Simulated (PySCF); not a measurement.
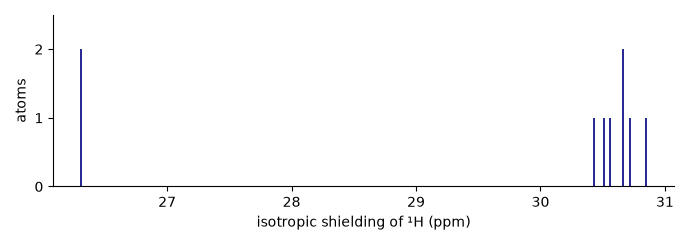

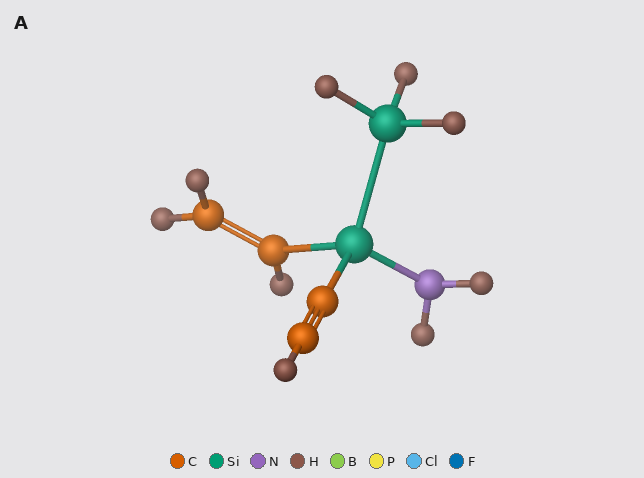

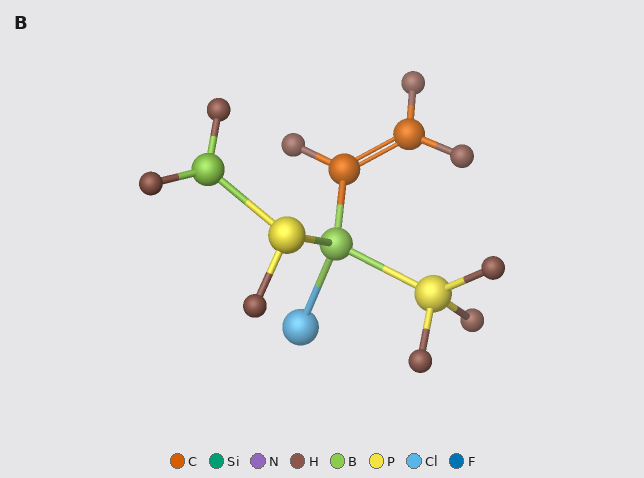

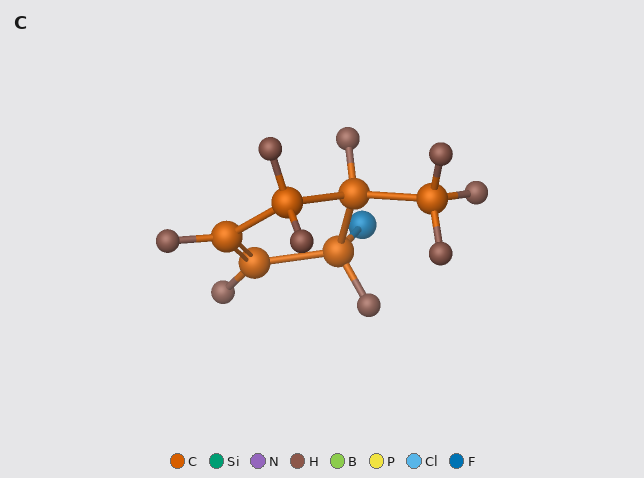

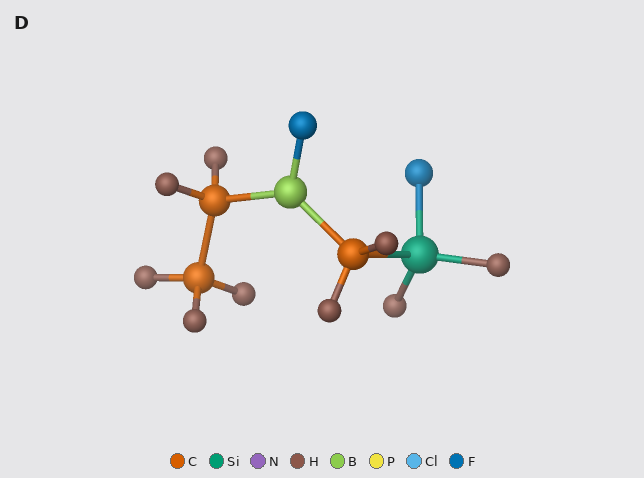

The sticks are computed shieldings of one of the molecules, for one fixed geometry (GFN2-xTB) with near-equal lines merged to their mean. Low shielding means a high chemical shift. Method: GIAO PBE0/pcSseg-1 NMR shielding, non-relativistic, gas phase (PySCF 2.14.0).

Match the spectrum to a structure.

D, `CCB(F)C[SiH2]F`. Its 9 H atoms give lines at 26.31 (2 atoms), 30.43, 30.51, 30.56, 30.66 (2 atoms), 30.72, 30.84 ppm.

The geometry is semi-empirical. Around B, P, Si such bond lengths and angles can be off by a tenth of an ångström or more and by several degrees, and values that hang on the shape move with them.

Timing: 4 timed runs behind this (PBE0/pcSseg-1 NMR shielding; inputs of 16 atoms) took 42 to 65 s of wall time each, on one thread of Arm Neoverse N1. The hosts were shared, so the times are rough.
